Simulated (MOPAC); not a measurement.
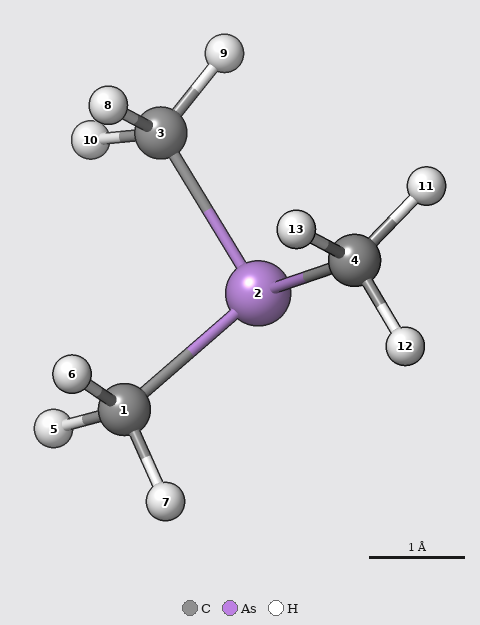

*The input geometry (ball-and-stick view, seen at a tilt; atoms are numbered from 1 in the order of the input).*

Bond lengths as drawn: As–C 1.98 Å and C–H 1.10 Å.

## Geometry relaxation of C3H9As (charge +1) (part 1 of 2)

System: C3H9As, charge +1, multiplicity 2.
Method: PM7, unrestricted, dispersion built in (MOPAC 23.2.5).

The geometry was optimised with PM7.

## Input file (job.mop)
```
PM7 CYCLES=300 DISP GNORM=0.05 UHF DOUBLET CHARGE=1 AUX(PRECISION=9) THREADS=1
C3H9As charge 1

C     -0.586280 +1     1.484361 +1    -0.761283 +1
As     0.568049 +1    -0.126443 +1    -0.793509 +1
C      1.472280 +1     0.030518 +1     0.963120 +1
C     -0.761350 +1    -1.543013 +1    -0.400780 +1
H      0.020853 +1     2.398855 +1    -0.837217 +1
H     -1.200781 +1     1.588613 +1     0.141431 +1
H     -1.278950 +1     1.483562 +1    -1.616144 +1
H      0.795220 +1     0.165630 +1     1.815618 +1
H      2.069901 +1    -0.868869 +1     1.174185 +1
H      2.162705 +1     0.887179 +1     0.969675 +1
H     -0.262792 +1    -2.511454 +1    -0.245314 +1
H     -1.456369 +1    -1.668235 +1    -1.244529 +1
H     -1.376313 +1    -1.359318 +1     0.488874 +1
```

Launch command:
```bash
mopac job.mop
```

## Output
```
MOPAC v23.2.5
PM7 CALCULATION RESULTS

 *  PM7        - The PM7 Hamiltonian to be used
 *  DOUBLET    - SPIN STATE DEFINED AS A DOUBLET
 *  UHF        - UNRESTRICTED HARTREE-FOCK CALCULATION
 *
 *
 *
 *                 CHARGE ON SYSTEM = +1
 *
 *
 *
 *  THREADS=1  - MULTI-THREADING NOT USED
 *  CYCLES=    - DO A MAXIMUM OF 300 STEPS
 *  GNORM      - EXIT WHEN GRADIENT NORM DROPS BELOW 0.050
 *  AUX        - OUTPUT AUXILIARY INFORMATION
 *  DISP       - PRINT DISPERSION AND HYDROGEN BOND ENERGIES
PM7 CYCLES=300 DISP GNORM=0.05 UHF DOUBLET CHARGE=1 AUX(PRECISION=9) THREADS=1
 C3H9As charge 1

   ATOM   CHEMICAL          X               Y               Z
  NUMBER   SYMBOL      (ANGSTROMS)     (ANGSTROMS)     (ANGSTROMS)

     1       C         -0.58628000  *   1.48436100  *  -0.76128300  *
     2      As          0.56804900  *  -0.12644300  *  -0.79350900  *
     3       C          1.47228000  *   0.03051800  *   0.96312000  *
     4       C         -0.76135000  *  -1.54301300  *  -0.40078000  *
     5       H          0.02085300  *   2.39885500  *  -0.83721700  *
     6       H         -1.20078100  *   1.58861300  *   0.14143100  *
     7       H         -1.27895000  *   1.48356200  *  -1.61614400  *
     8       H          0.79522000  *   0.16563000  *   1.81561800  *
     9       H          2.06990100  *  -0.86886900  *   1.17418500  *
    10       H          2.16270500  *   0.88717900  *   0.96967500  *
    11       H         -0.26279200  *  -2.51145400  *  -0.24531400  *
    12       H         -1.45636900  *  -1.66823500  *  -1.24452900  *
    13       H         -1.37631300  *  -1.35931800  *   0.48887400  *

          CARTESIAN COORDINATES

    NO.       ATOM           X           Y           Z

     1         C         -0.5863      1.4844     -0.7613
     2        As          0.5680     -0.1264     -0.7935
     3         C          1.4723      0.0305      0.9631
     4         C         -0.7614     -1.5430     -0.4008
     5         H          0.0209      2.3989     -0.8372
     6         H         -1.2008      1.5886      0.1414
     7         H         -1.2790      1.4836     -1.6161
     8         H          0.7952      0.1656      1.8156
     9         H          2.0699     -0.8689      1.1742
    10         H          2.1627      0.8872      0.9697
    11         H         -0.2628     -2.5115     -0.2453
    12         H         -1.4564     -1.6682     -1.2445
    13         H         -1.3763     -1.3593      0.4889

           Empirical Formula: C3 H9 As  =    13 atoms

      MOLECULAR POINT GROUP   :   C3v

 DOUBLET STATE CALCULATION

          UHF CALCULATION, NO. OF ALPHA ELECTRONS =   13
                           NO. OF BETA  ELECTRONS =   12

          Geometry optimization using EF

          DIAGONAL MATRIX USED AS START HESSIAN
```

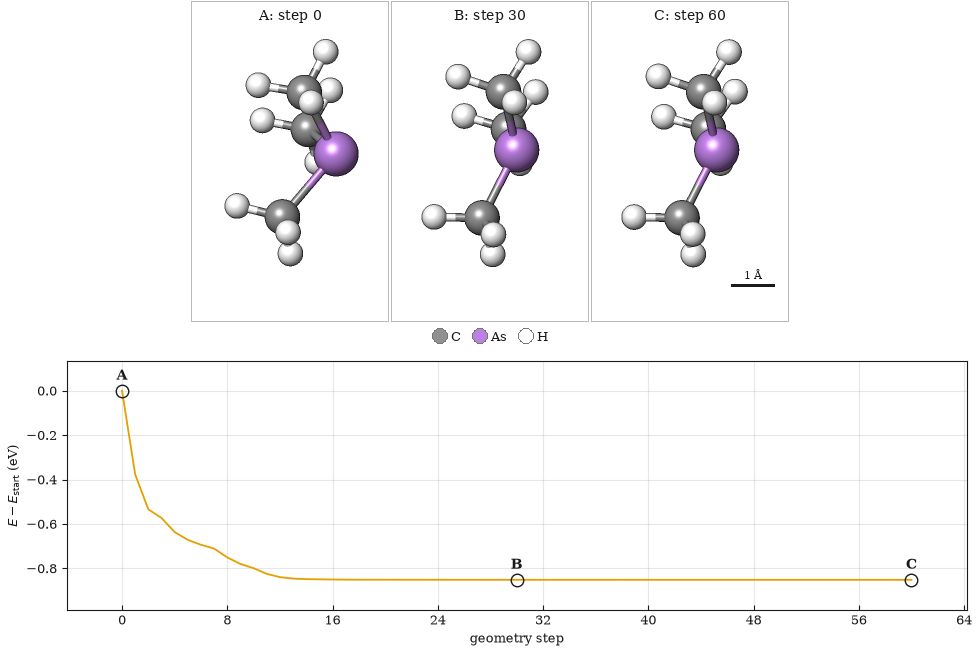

*Frames of the relaxation (ball-and-stick view, seen at an oblique angle) above the curves, on which the letters mark them (steps are counted from 0).*

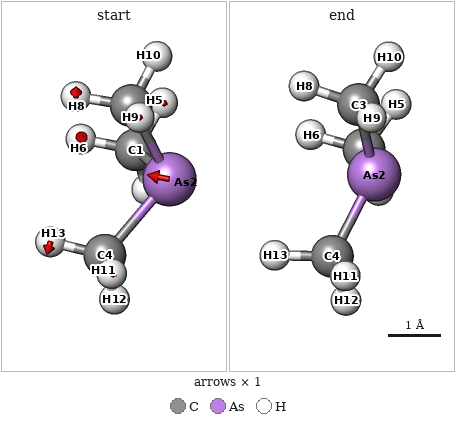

*Before (left) and after (right) the relaxation, at one scale (ball-and-stick view, seen at an oblique angle). The red arrows give the displacements, at true length.*

As2 moves most after the best rigid fit: 0.47 Å. Largest moves by element: As 0.47 Å, H 0.29 Å, C 0.03 Å. Distances before and after: As2–C3 1.982 → 1.842 Å, C1–H5 1.100 → 1.121 Å. Among the angles that change: C1–As2–C3 100.8° → 114.3°, As2–C1–H5 110.7° → 114.4°, H5–C1–H6 106.7° → 103.9°. After 60 geometry steps the energy has fallen by 0.851 eV. Largest force component: 3.5 eV/Å at the start, 0.00094 eV/Å at the end. (Atoms are counted from 1 in the order of the input.)

```
 CYCLE:     1 TIME:   0.016 TIME LEFT:  2.00D  GRAD.:   130.853 HEAT:  197.9826
 CYCLE:     2 TIME:   0.004 TIME LEFT:  2.00D  GRAD.:    99.613 HEAT:  189.2930
 CYCLE:     3 TIME:   0.008 TIME LEFT:  2.00D  GRAD.:    70.739 HEAT:  185.6685
 CYCLE:     4 TIME:   0.008 TIME LEFT:  2.00D  GRAD.:    58.651 HEAT:  184.7755
 CYCLE:     5 TIME:   0.008 TIME LEFT:  2.00D  GRAD.:    41.465 HEAT:  183.3048
 CYCLE:     6 TIME:   0.004 TIME LEFT:  2.00D  GRAD.:    30.572 HEAT:  182.4974
 CYCLE:     7 TIME:   0.008 TIME LEFT:  2.00D  GRAD.:    22.790 HEAT:  181.9872
 CYCLE:     8 TIME:   0.008 TIME LEFT:  2.00D  GRAD.:    29.718 HEAT:  181.5932
 CYCLE:     9 TIME:   0.004 TIME LEFT:  2.00D  GRAD.:    18.089 HEAT:  180.6765
 CYCLE:    10 TIME:   0.008 TIME LEFT:  2.00D  GRAD.:    16.896 HEAT:  179.9971
 CYCLE:    11 TIME:   0.008 TIME LEFT:  2.00D  GRAD.:    15.960 HEAT:  179.5602
 CYCLE:    12 TIME:   0.008 TIME LEFT:  2.00D  GRAD.:    14.963 HEAT:  178.9698
 CYCLE:    13 TIME:   0.008 TIME LEFT:  2.00D  GRAD.:     9.893 HEAT:  178.6286
 CYCLE:    14 TIME:   0.004 TIME LEFT:  2.00D  GRAD.:     5.941 HEAT:  178.4780
 CYCLE:    15 TIME:   0.008 TIME LEFT:  2.00D  GRAD.:     4.224 HEAT:  178.4206
 CYCLE:    16 TIME:   0.008 TIME LEFT:  2.00D  GRAD.:     3.899 HEAT:  178.4018
 CYCLE:    17 TIME:   0.004 TIME LEFT:  2.00D  GRAD.:     2.564 HEAT:  178.3857
 CYCLE:    18 TIME:   0.008 TIME LEFT:  2.00D  GRAD.:     1.734 HEAT:  178.3715
 CYCLE:    19 TIME:   0.004 TIME LEFT:  2.00D  GRAD.:     1.324 HEAT:  178.3655
 CYCLE:    20 TIME:   0.008 TIME LEFT:  2.00D  GRAD.:     0.910 HEAT:  178.3636
 CYCLE:    21 TIME:   0.004 TIME LEFT:  2.00D  GRAD.:     0.562 HEAT:  178.3628
 CYCLE:    22 TIME:   0.008 TIME LEFT:  2.00D  GRAD.:     0.607 HEAT:  178.3621
 CYCLE:    23 TIME:   0.008 TIME LEFT:  2.00D  GRAD.:     0.762 HEAT:  178.3602
 CYCLE:    24 TIME:   0.004 TIME LEFT:  2.00D  GRAD.:     1.277 HEAT:  178.3581
 CYCLE:    25 TIME:   0.008 TIME LEFT:  2.00D  GRAD.:     0.753 HEAT:  178.3564
 CYCLE:    26 TIME:   0.008 TIME LEFT:  2.00D  GRAD.:     0.483 HEAT:  178.3551
 CYCLE:    27 TIME:   0.004 TIME LEFT:  2.00D  GRAD.:     0.484 HEAT:  178.3546
 CYCLE:    28 TIME:   0.008 TIME LEFT:  2.00D  GRAD.:     0.288 HEAT:  178.3539
 CYCLE:    29 TIME:   0.008 TIME LEFT:  2.00D  GRAD.:     0.421 HEAT:  178.3539
 CYCLE:    30 TIME:   0.004 TIME LEFT:  2.00D  GRAD.:     0.249 HEAT:  178.3536
 CYCLE:    31 TIME:   0.008 TIME LEFT:  2.00D  GRAD.:     0.190 HEAT:  178.3535
 CYCLE:    32 TIME:   0.004 TIME LEFT:  2.00D  GRAD.:     0.153 HEAT:  178.3534
 CYCLE:    33 TIME:   0.008 TIME LEFT:  2.00D  GRAD.:     0.170 HEAT:  178.3534
 CYCLE:    34 TIME:   0.004 TIME LEFT:  2.00D  GRAD.:     0.145 HEAT:  178.3533
 CYCLE:    35 TIME:   0.008 TIME LEFT:  2.00D  GRAD.:     0.121 HEAT:  178.3533
 CYCLE:    36 TIME:   0.004 TIME LEFT:  2.00D  GRAD.:     0.128 HEAT:  178.3532
 CYCLE:    37 TIME:   0.008 TIME LEFT:  2.00D  GRAD.:     0.168 HEAT:  178.3531
 CYCLE:    38 TIME:   0.004 TIME LEFT:  2.00D  GRAD.:     0.153 HEAT:  178.3530
 CYCLE:    39 TIME:   0.008 TIME LEFT:  2.00D  GRAD.:     1.014 HEAT:  178.3545
 CYCLE:    40 TIME:   0.008 TIME LEFT:  2.00D  GRAD.:     0.232 HEAT:  178.3526
 CYCLE:    41 TIME:   0.004 TIME LEFT:  2.00D  GRAD.:     0.397 HEAT:  178.3523
 CYCLE:    42 TIME:   0.008 TIME LEFT:  2.00D  GRAD.:     0.255 HEAT:  178.3522
 CYCLE:    43 TIME:   0.004 TIME LEFT:  2.00D  GRAD.:     0.211 HEAT:  178.3520
 CYCLE:    44 TIME:   0.008 TIME LEFT:  2.00D  GRAD.:     0.107 HEAT:  178.3518
 CYCLE:    45 TIME:   0.004 TIME LEFT:  2.00D  GRAD.:     0.105 HEAT:  178.3517
 CYCLE:    46 TIME:   0.008 TIME LEFT:  2.00D  GRAD.:     0.093 HEAT:  178.3517
 CYCLE:    47 TIME:   0.004 TIME LEFT:  2.00D  GRAD.:     0.163 HEAT:  178.3517
 CYCLE:    48 TIME:   0.008 TIME LEFT:  2.00D  GRAD.:     0.408 HEAT:  178.3514
 CYCLE:    49 TIME:   0.008 TIME LEFT:  2.00D  GRAD.:     0.225 HEAT:  178.3513
 CYCLE:    50 TIME:   0.004 TIME LEFT:  2.00D  GRAD.:     0.446 HEAT:  178.3513
 CYCLE:    51 TIME:   0.008 TIME LEFT:  2.00D  GRAD.:     0.122 HEAT:  178.3511
 CYCLE:    52 TIME:   0.004 TIME LEFT:  2.00D  GRAD.:     0.093 HEAT:  178.3511
 CYCLE:    53 TIME:   0.008 TIME LEFT:  2.00D  GRAD.:     0.855 HEAT:  178.3518
 CYCLE:    54 TIME:   0.008 TIME LEFT:  2.00D  GRAD.:     0.121 HEAT:  178.3509
 CYCLE:    55 TIME:   0.004 TIME LEFT:  2.00D  GRAD.:     0.171 HEAT:  178.3509
 CYCLE:    56 TIME:   0.008 TIME LEFT:  2.00D  GRAD.:     0.112 HEAT:  178.3509
 CYCLE:    57 TIME:   0.004 TIME LEFT:  2.00D  GRAD.:     0.072 HEAT:  178.3508
 CYCLE:    58 TIME:   0.008 TIME LEFT:  2.00D  GRAD.:     0.060 HEAT:  178.3507
 CYCLE:    59 TIME:   0.004 TIME LEFT:  2.00D  GRAD.:     0.053 HEAT:  178.3507
 CYCLE:    60 TIME:   0.008 TIME LEFT:  2.00D  GRAD.:     0.056 HEAT:  178.3506
 CYCLE:    61 TIME:   0.004 TIME LEFT:  2.00D  GRAD.:     0.039 HEAT:  178.3505

     GRADIENT =  0.03947 IS LESS THAN CUTOFF =  0.05000

 -------------------------------------------------------------------------------
 PM7 CYCLES=300 DISP GNORM=0.05 UHF DOUBLET CHARGE=1 AUX(PRECISION=9) THREADS=1
 C3H9As charge 1

     GEOMETRY OPTIMISED USING EIGENVECTOR FOLLOWING (EF).
     SCF FIELD WAS ACHIEVED

                              PM7 CALCULATION

          FINAL HEAT OF FORMATION =        178.35052 KCAL/MOL =     746.21857 KJ/MOL

          TOTAL ENERGY            =     -14068.27938 KCAL/MOL = ELECTRONIC ENERGY + CORE-CORE REPULSION
          ENERGY OF ATOMS         =      14247.25355 KCAL/MOL
                              SUM =        178.97417 KCAL/MOL
          DISPERSION ENERGY       =         -0.62366 KCAL/MOL
                              SUM =        178.35052 KCAL/MOL = FINAL HEAT OF FORMATION

          TOTAL ENERGY            =       -610.05833 EV
          ELECTRONIC ENERGY       =      -2240.29871 EV
          CORE-CORE REPULSION     =       1630.24038 EV
          COSMO AREA              =        126.62 SQUARE ANGSTROMS
          COSMO VOLUME            =        114.31 CUBIC ANGSTROMS

          GRADIENT NORM           =          0.03947          =       0.01095 PER ATOM
          IONIZATION POTENTIAL    =         14.180320 EV
          ALPHA SOMO LUMO (EV)    =        -14.180 -5.563
          BETA  SOMO LUMO (EV)    =        -17.233 -5.979
          NO. OF ALPHA ELECTRONS  =         13
          NO. OF BETA  ELECTRONS  =         12
          MOLECULAR WEIGHT        =        120.0257         POINT GROUP:  C3v

          MOLECULAR DIMENSIONS (Angstroms)

            Atom       Atom       Distance
            H    12    H    10     4.97452
            H     9    H     5     4.30734
           As     2    H     6     1.56034

          SCF CALCULATIONS        =         62

          WALL-CLOCK TIME         =      0.410 SECONDS
          COMPUTATION TIME        =      0.314 SECONDS

   ATOM   CHEMICAL          X               Y               Z
  NUMBER   SYMBOL      (ANGSTROMS)     (ANGSTROMS)     (ANGSTROMS)

     1       C         -0.52401424  *   1.48910890  *  -0.86836686  *
     2      As          0.37193523  *  -0.08292884  *  -0.52337943  *
     3       C          1.56101420  *   0.01562545  *   0.88033223  *
     4       C         -0.70160734  *  -1.57962326  *  -0.50208045  *
     5       H          0.14314771  *   2.37346051  *  -1.04109539  *
     6       H         -1.21761363  *   1.82913649  *  -0.05451396  *
     7       H         -1.17158608  *   1.46354801  *  -1.78279208  *
     8       H          1.09283540  *   0.15736495  *   1.89007872  *
     9       H          2.20520908  *  -0.89309868  *   1.00635244  *
    10       H          2.29959203  *   0.85547145  *   0.80447115  *
    11       H         -0.14200158  *  -2.54995726  *  -0.45371546  *
    12       H         -1.35470934  *  -1.69558744  *  -1.40552382  *
    13       H         -1.41805851  *  -1.63814103  *   0.35948048  *

                             CARTESIAN COORDINATES

   1    C       -0.524014243     1.489108901    -0.868366858
   2   As        0.371935230    -0.082928840    -0.523379430
   3    C        1.561014199     0.015625451     0.880332228
   4    C       -0.701607341    -1.579623256    -0.502080451
   5    H        0.143147706     2.373460511    -1.041095388
   6    H       -1.217613625     1.829136493    -0.054513958
   7    H       -1.171586077     1.463548006    -1.782792080
   8    H        1.092835400     0.157364951     1.890078724
   9    H        2.205209077    -0.893098676     1.006352443
  10    H        2.299592026     0.855471454     0.804471145
  11    H       -0.142001583    -2.549957260    -0.453715460
  12    H       -1.354709343    -1.695587442    -1.405523821
  13    H       -1.418058506    -1.638141031     0.359480481

           Empirical Formula: C3 H9 As  =    13 atoms

      MOLECULAR POINT GROUP   :   C3v

          ALPHA EIGENVALUES
 -30.41148 -30.40577 -29.28498 -22.54580 -20.37341 -19.75189 -19.74834 -18.49965
 -18.49416 -18.17804 -17.29606 -17.29342 -14.18032  -5.56321  -5.04602  -5.04518
  -4.62187  -4.62183  -3.28131  -2.06113  -2.05991   0.45437   0.45533   0.45684
   0.54575   0.55204   0.55357   1.91555   1.98981   1.98991

           BETA EIGENVALUES
 -30.29751 -30.29201 -29.21253 -22.17729 -19.78383 -19.60773 -19.60542 -18.32382
 -18.32015 -18.17749 -17.23597 -17.23313  -5.97905  -4.68378  -4.64922  -4.64914
  -4.21008  -4.20942  -2.78555  -1.77938  -1.77733   0.50793   0.50909   0.52129
   0.54643   0.55490   0.55631   1.92898   2.00227   2.00232

              NET ATOMIC CHARGES AND DIPOLE CONTRIBUTIONS

  ATOM NO.   TYPE          CHARGE      No. of ELECS.   s-Pop       p-Pop       d-Pop
    1          C          -0.672216        4.6722     1.03353     3.63869
    2         As           0.859824        4.1402     1.25070     2.51594     0.37354
    3          C          -0.672201        4.6722     1.03353     3.63867
    4          C          -0.672252        4.6723     1.03352     3.63873
    5          H           0.240120        0.7599     0.75988
    6          H           0.239373        0.7606     0.76063
    7          H           0.239516        0.7605     0.76048
    8          H           0.239223        0.7608     0.76078
    9          H           0.239842        0.7602     0.76016
   10          H           0.239753        0.7602     0.76025
   11          H           0.240138        0.7599     0.75986
   12          H           0.239519        0.7605     0.76048
   13          H           0.239360        0.7606     0.76064
 DIPOLE           X         Y         Z       TOTAL
 POINT-CHG.    -0.332     0.074     0.469     0.579
 HYBRID        -0.367     0.082     0.509     0.633
 SUM           -0.699     0.156     0.978     1.212

          ATOMIC ORBITAL ELECTRON POPULATIONS

     Atom    s        px        py        pz      x^2-y^2     xz        z^2       yz        xy
    1  C   1.03353   1.22392   1.17482   1.23994
    2 As   1.25070   0.83880   0.82188   0.85526   0.05156   0.13059   0.07245   0.02413   0.09479
    3  C   1.03353   1.20376   1.25845   1.17646
    4  C   1.03352   1.21198   1.18301   1.24374
    5  H   0.75988
    6  H   0.76063
    7  H   0.76048
    8  H   0.76078
    9  H   0.76016
   10  H   0.76025
   11  H   0.75986
   12  H   0.76048
   13  H   0.76064

                    (SZ)    =    0.500000
                    (S**2)  =    0.752045

          ATOMIC ORBITAL SPIN POPULATIONS

    Atom   Total    s     px     py     pz   x^2-y^2  xz     z^2    yz     xy
         Atomic
    1  C  0.0114 -0.003  0.012  0.001  0.001
    2 As  0.8973  0.148  0.209  0.032  0.378  0.010  0.088  0.028  0.004  0.001
    3  C  0.0113 -0.003 -0.011 -0.000  0.025
    4  C  0.0114 -0.003  0.014 -0.006  0.006
    5  H  0.0003  0.000
    6  H  0.0227  0.023
    7  H -0.0001 -0.000
    8  H  0.0227  0.023
    9  H  0.0001  0.000
   10  H  0.0001  0.000
   11  H  0.0003  0.000
   12  H -0.0001 -0.000
   13  H  0.0227  0.023

 *                    *
 * JOB ENDED NORMALLY *
 *                    *

 TOTAL JOB TIME:             0.41 SECONDS

 == MOPAC DONE ==
```
